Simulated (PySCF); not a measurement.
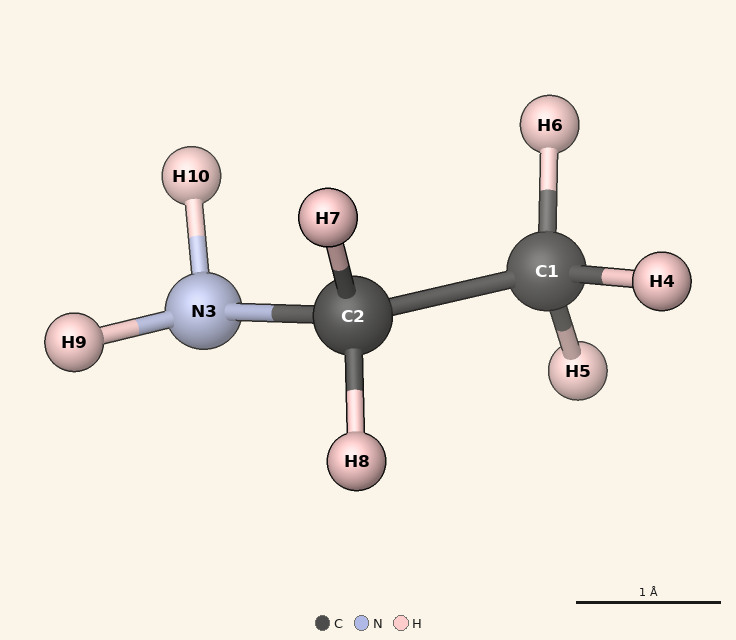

Orthographic view. Depth is shown by fading: the farther an atom, the more it takes the colour of the background. The computed structure is the end point of a PBE0-D3(BJ)/def2-SVP optimisation. No frequency run is at hand to confirm it as a minimum.

Give the geometry as a Z-matrix, atoms in numerical order, with these reference atoms: 2 to 1; 3 to 2, 1; 4 to 1, 2, 3; 5 to 1, 4, 2; 6 to 1, 5, 4; 7 to 2, 3, 1; 8 to 2, 7, 1; 9 to 3, 2, 8; 10 to 3, 9, 2.

```
C  
C    1   1.517
N    2   1.451   1   110.8
H    1   1.100   2   111.4   3  -177.2
H    1   1.100   4   108.7   2  -121.9
H    1   1.103   5   107.6   4   116.1
H    2   1.112   3   114.2   1   123.4
H    2   1.104   7   105.7   1   117.0
H    3   1.018   2   110.6   8    60.1
H    3   1.019   9   106.0   2  -119.1
```

Time and hardware: the PBE0-D3(BJ)/def2-SVP geometry optimisation behind this (10 atoms in its input) needed 6.2 s (wall time) on one thread (processor not recorded).
